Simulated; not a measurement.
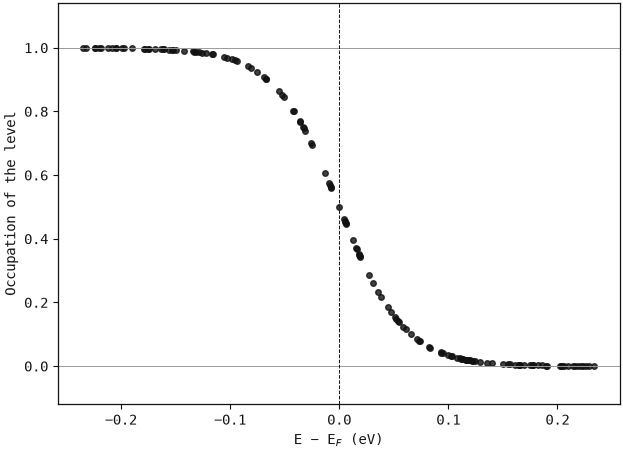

Occupations of the one-electron levels of the k mesh against their energy, from a run on Al2SbP3, space group Immm (No. 71), 6 atoms in the cell, Sr2PdO3-71 type type, with the program.

> Which smearing scheme was used (Fermi-Dirac, Gaussian, Methfessel-Paxton or cold), and about what width?

Fermi-Dirac smearing with a width of 0.03 eV. The occupations stay between 0 and 1 and have long exponential tails; the slope at the Fermi level is 1/(4 × width).

Time and hardware: the r2SCAN+rVV10 single point behind this (6 atoms in its input) took 64 s on 2 threads of Arm Neoverse V1, with a peak memory of 1.2 GiB. The host was shared, so the time is rough. The program was a development build.
